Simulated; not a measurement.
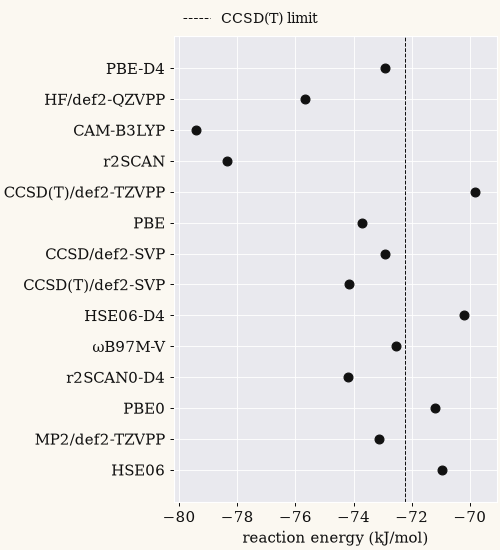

Electronic reaction energy of CH₄SSn ([CH3][Sn][SH]) [singlet] + NH₃ (N) → SnNH₃S ([NH2][Sn][SH]) [singlet] + CH₄ (C) (SMILES in brackets) at several levels (functionals in def2-TZVPP unless a basis is named), isolated molecules at PBE0-D4 triple-zeta geometries, minima by their frequencies, no zero-point or thermal terms. The line is frozen-core CCSD(T) at the basis limit (MP2 extrapolated from triple and quadruple zeta, plus CCSD(T) less MP2 in a smaller set). No dispersion term is added to CAM-B3LYP, r2SCAN, PBE, PBE0 and HSE06. The distance of CCSD(T)/def2-TZVPP, CCSD/def2-SVP, CCSD(T)/def2-SVP and MP2/def2-TZVPP to the limit includes basis error. Core potentials past Kr.

Q: What range do the values span, the line included?

A: From −79.4 kJ/mol (CAM-B3LYP) to −69.8 kJ/mol (CCSD(T)/def2-TZVPP).

Q: Which level comes closest to the line (CCSD(T) limit), and which misses most?

A: Closest ωB97M-V (−72.5 kJ/mol), against −72.2 kJ/mol; farthest CAM-B3LYP (−79.4 kJ/mol).

Known limits of this run: outer-core shells are correlated without core-valence functions, which makes the correlated values less sure; spin-orbit coupling is left out, and with Sn it can shift these values.
